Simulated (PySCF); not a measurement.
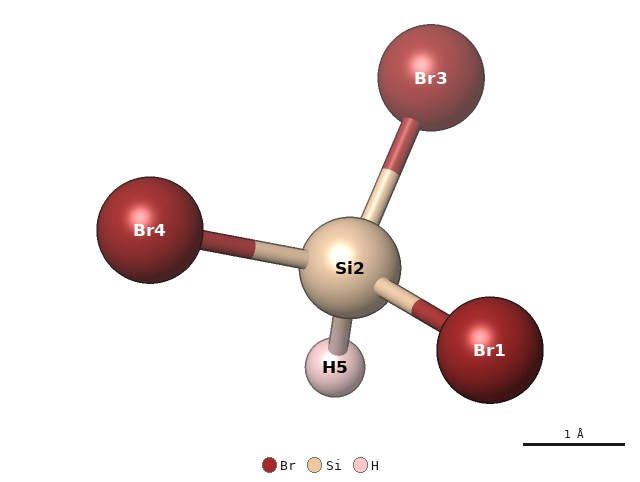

Orthographic view. Atoms fade into the background with distance from the viewer. The geometry was computed by an optimisation with PBE0-D3(BJ)/def2-SVP. No frequency run is at hand to confirm it as a minimum.

Give the geometry as a Z-matrix, atoms in numerical order, with these reference atoms: 2 to 1; 3 to 2, 1; 4 to 2, 3, 1; 5 to 2, 3, 4.

```
Br 
Si   1   2.207
Br   2   2.207   1   109.9
Br   2   2.207   3   109.5   1   121.4
H    2   1.479   3   109.2   4   119.2
```

Timing: the PBE0-D3(BJ)/def2-SVP geometry optimisation behind this (5 atoms in its input) needed 94 s of wall time on one thread (processor not recorded).
